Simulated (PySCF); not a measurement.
# Geometry relaxation of C3H7O (charge +1)

- system: C3H7O, charge +1
- method: PBE0-D3(BJ)/def2-SVP geometry optimisation, gas phase (PySCF 2.14.0)

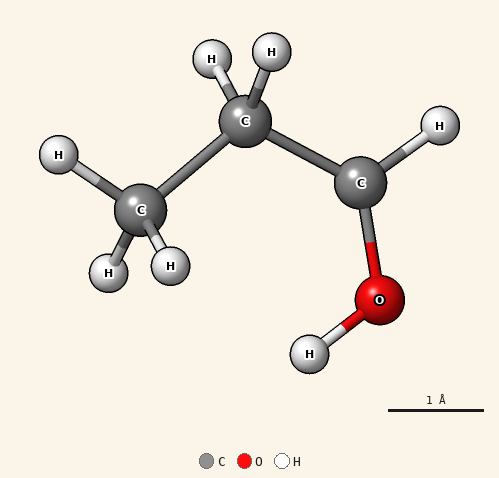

The starting structure (ball-and-stick view, seen at a tilt).

Input:
```
{"job": {"xc": "PBE0", "basis": "def2-SVP", "d3": "d3bj", "grid": 1, "kind": "geom"}, "charge": 1, "multiplicity": 1}
C     -0.048951    -0.281863    -0.639377
C     -1.022354    -0.933404     0.333851
C      1.349223    -0.409895    -0.299570
O      1.805198    -0.998956     0.705226
H     -0.182442    -0.666520    -1.663189
H     -0.866535    -2.009377     0.396443
H     -0.951597    -0.493258     1.327407
H     -2.040069    -0.779281    -0.012156
H     -0.263925     0.790605    -0.770724
H      2.109745     0.031928    -0.949130
H      1.140948    -1.407291     1.311153
```

The first line tells a small driver script what to run in PySCF; the rest is the geometry in Å.

Hardware: 1 CPU thread, shared host.

Run as:
```bash
OMP_NUM_THREADS=1 python <driver script> task.json out
```

Output:
```
step   0  E = -193.09494545  max force = 0.013785
step   1  E = -193.09636180  max force = 0.003624
step   2  E = -193.09640917  max force = 0.000420
step   3  E = -193.09640551  max force = 0.000755
step   4  E = -193.09640658  max force = 0.000529
step   5  E = -193.09640728  max force = 0.000353
optimisation converged
```

Trajectory as extended XYZ (Å, eV, eV/Å), 6 frames, from step=0 to step=5:
```
11
Properties=species:S:1:pos:R:3:forces:R:3 step=0 energy=-5254.38110
C    -0.0490   -0.2819   -0.6394   -0.7088  -0.4494   0.6635
C    -1.0224   -0.9334    0.3338    0.4162   0.2140  -0.3214
C     1.3492   -0.4099   -0.2996   -0.2006   0.1665  -0.2957
O     1.8052   -0.9990    0.7052    0.1878  -0.1973   0.3528
H    -0.1824   -0.6665   -1.6632    0.2018  -0.0664  -0.3295
H    -0.8665   -2.0094    0.3964    0.0072  -0.4568   0.0290
H    -0.9516   -0.4933    1.3274   -0.0328   0.1816   0.4180
H    -2.0401   -0.7793   -0.0122   -0.4046   0.0405  -0.0949
H    -0.2639    0.7906   -0.7707    0.1707   0.3438  -0.0811
H     2.1098    0.0319   -0.9491    0.3518   0.0541  -0.0588
H     1.1409   -1.4073    1.3112    0.0113   0.1693  -0.2820
11
Properties=species:S:1:pos:R:3:forces:R:3 step=1 energy=-5254.41964
C    -0.0731   -0.2993   -0.6225    0.1433   0.1230  -0.1863
C    -1.0207   -0.9538    0.3575   -0.0722  -0.0548   0.0764
C     1.3464   -0.3906   -0.3276    0.0331  -0.0735   0.1194
O     1.8249   -0.9706    0.6809   -0.0322   0.0479  -0.0787
H    -0.1679   -0.6793   -1.6654   -0.0252   0.0220   0.0471
H    -0.8659   -2.0439    0.4229    0.0004   0.0233  -0.0042
H    -0.9550   -0.5075    1.3640    0.0003  -0.0055  -0.0235
H    -2.0572   -0.8087    0.0225    0.0268  -0.0067   0.0154
H    -0.2576    0.7895   -0.7704   -0.0212  -0.0518  -0.0007
H     2.1176    0.0507   -0.9794   -0.0585   0.0156  -0.0288
H     1.1338   -1.3621    1.2579    0.0053  -0.0395   0.0641
11
Properties=species:S:1:pos:R:3:forces:R:3 step=2 energy=-5254.42093
C    -0.0809   -0.2985   -0.6236    0.0216  -0.0051   0.0083
C    -1.0165   -0.9615    0.3678   -0.0169  -0.0010   0.0019
C     1.3400   -0.3822   -0.3370    0.0024   0.0044  -0.0064
O     1.8377   -0.9569    0.6634    0.0112   0.0063  -0.0106
H    -0.1858   -0.6805   -1.6631   -0.0027   0.0030   0.0027
H    -0.8521   -2.0495    0.4314    0.0033   0.0059  -0.0004
H    -0.9436   -0.5135    1.3724    0.0024  -0.0024  -0.0060
H    -2.0567   -0.8241    0.0429    0.0067  -0.0046   0.0072
H    -0.2783    0.7866   -0.7697   -0.0035  -0.0040  -0.0012
H     2.0943    0.0690   -1.0016   -0.0114  -0.0013   0.0023
H     1.1686   -1.3612    1.2583   -0.0132  -0.0012   0.0022
11
Properties=species:S:1:pos:R:3:forces:R:3 step=3 energy=-5254.42083
C    -0.0928   -0.3013   -0.6216   -0.0045  -0.0247   0.0388
C    -1.0076   -0.9736    0.3842    0.0045   0.0113  -0.0172
C     1.3326   -0.3686   -0.3550   -0.0141   0.0075  -0.0151
O     1.8514   -0.9358    0.6385    0.0040  -0.0053   0.0101
H    -0.2087   -0.6858   -1.6586   -0.0007  -0.0017  -0.0087
H    -0.8304   -2.0595    0.4463    0.0054  -0.0016   0.0012
H    -0.9254   -0.5236    1.3868    0.0043   0.0001   0.0025
H    -2.0532   -0.8478    0.0738   -0.0034  -0.0033   0.0037
H    -0.3052    0.7807   -0.7661   -0.0022   0.0087  -0.0023
H     2.0703    0.0904   -1.0319    0.0089   0.0021  -0.0013
H     1.1960   -1.3468    1.2447   -0.0022   0.0070  -0.0117
11
Properties=species:S:1:pos:R:3:forces:R:3 step=4 energy=-5254.42086
C    -0.0929   -0.3014   -0.6215   -0.0048  -0.0174   0.0272
C    -1.0071   -0.9738    0.3844    0.0032   0.0092  -0.0139
C     1.3325   -0.3683   -0.3554   -0.0149   0.0047  -0.0104
O     1.8507   -0.9357    0.6384    0.0090  -0.0036   0.0076
H    -0.2090   -0.6859   -1.6586   -0.0010  -0.0006  -0.0064
H    -0.8295   -2.0596    0.4465    0.0048  -0.0018   0.0016
H    -0.9245   -0.5237    1.3870    0.0037  -0.0002   0.0027
H    -2.0529   -0.8483    0.0745   -0.0028  -0.0032   0.0035
H    -0.3055    0.7807   -0.7660   -0.0020   0.0060  -0.0022
H     2.0705    0.0906   -1.0321    0.0072   0.0014  -0.0004
H     1.1946   -1.3464    1.2439   -0.0023   0.0054  -0.0092
11
Properties=species:S:1:pos:R:3:forces:R:3 step=5 energy=-5254.42088
C    -0.0929   -0.3013   -0.6216   -0.0047  -0.0117   0.0182
C    -1.0067   -0.9737    0.3844    0.0013   0.0067  -0.0104
C     1.3326   -0.3683   -0.3555   -0.0133   0.0014  -0.0045
O     1.8500   -0.9359    0.6386    0.0121  -0.0001   0.0022
H    -0.2090   -0.6859   -1.6587   -0.0011   0.0001  -0.0046
H    -0.8289   -2.0596    0.4464    0.0041  -0.0015   0.0019
H    -0.9240   -0.5236    1.3870    0.0032  -0.0006   0.0024
H    -2.0527   -0.8485    0.0749   -0.0023  -0.0030   0.0033
H    -0.3056    0.7808   -0.7661   -0.0018   0.0040  -0.0021
H     2.0709    0.0905   -1.0319    0.0056   0.0005   0.0008
H     1.1931   -1.3463    1.2434   -0.0031   0.0041  -0.0070
```

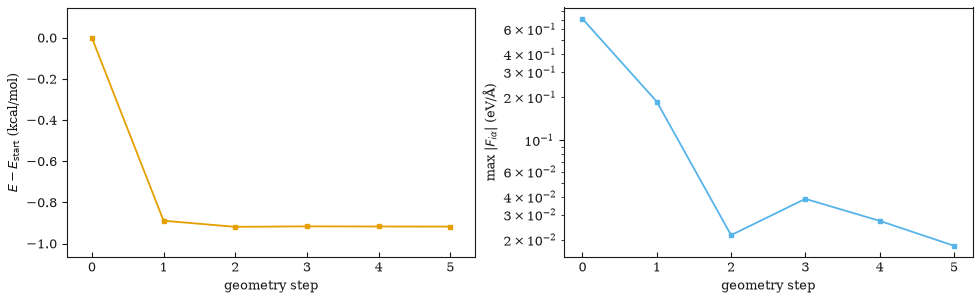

Progress of the relaxation, step by step (steps are counted from 0).

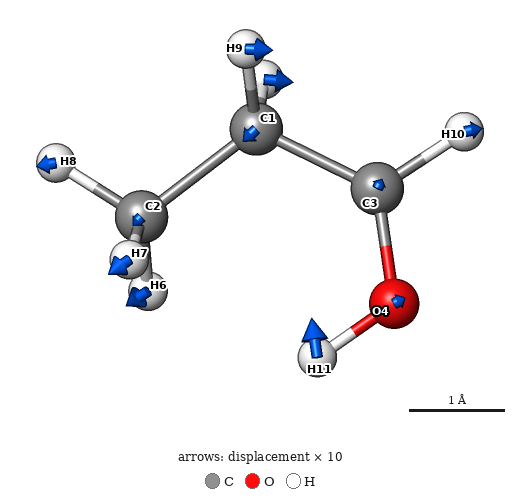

The starting structure with the displacements as blue arrows, magnified 10 times (ball-and-stick view, seen at a tilt). The two geometries are laid on each other by the best rigid fit. Over 5 geometry steps the energy falls by 0.92 kcal/mol. Largest force component: 0.71 eV/Å at the start, 0.018 eV/Å at the end. The atom that moves furthest after the best rigid fit is H11 (0.043 Å). By element the largest moves are H 0.043 Å, C 0.020 Å, O 0.014 Å. Distances before and after: C2–H6 1.089 → 1.102 Å, C1–H5 1.102 → 1.112 Å, C1–C3 1.445 → 1.452 Å, C1–C2 1.523 → 1.516 Å. Among the angles that change: C3–C1–H5 107.8° → 104.9°, C3–O4–H11 116.3° → 113.6°, C2–C1–H5 111.5° → 113.7°. (Atoms are counted from 1 in the order of the input.)

Results in brief:

| quantity | value |
| --- | --- |
| outcome | converged |
| total energy | −193.096407 hartree |
| point group | Cs |
| wall time | 19 s |
| peak memory | 0.42 GiB |

Hardware used: one thread of Arm Neoverse N1. The machine was shared with other jobs.
